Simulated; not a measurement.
Ru (P6_3/mmc, No. 194): the geometry relaxed at fixed volume with DFT PBE, spin-orbit coupling, plane waves, PAW.

```xyz
2
Lattice="2.7195 0.0000 0.0000 -1.3597 2.3552 0.0000 0.0000 0.0000 4.2963" Properties=species:S:1:pos:R:3 pbc="T T T"
Ru    0.0000    1.5701    3.2222
Ru    1.3597    0.7851    1.0741
```

What will an integrated-DPC-like image along [100] show? Simulated as the projected potential of neutral atoms (B = 0.5 Å²) blurred by a 0.86 Å probe, the thin-sample limit of integrated differential phase contrast.

The columns repeat on a rectangular net of 2.36 × 4.30 Å (plane group p2mg). All columns are alike (Ru). The shortest distance between visible columns is 2.29 Å in projection. Along the beam the structure repeats every 2.72 Å (by the cell; the image doesn't show it).

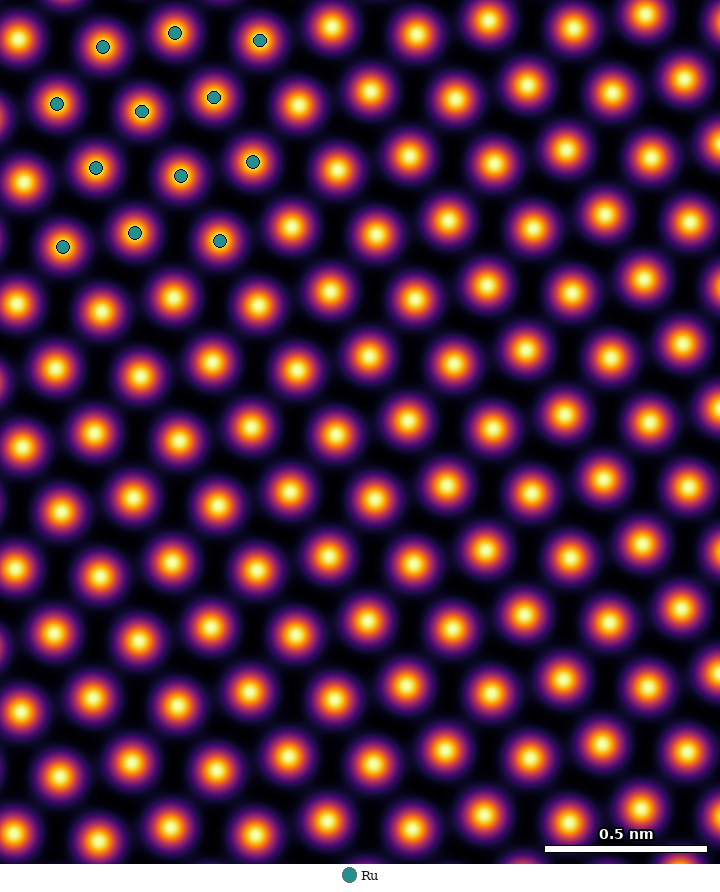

The simulated image, with the columns of the model marked in one corner.

Cost: a run of the PBE fixed-volume relaxation with spin-orbit coupling behind this (2 atoms in its input) took 21 s (wall time) on 4 threads (processor not recorded). The program was a development build.
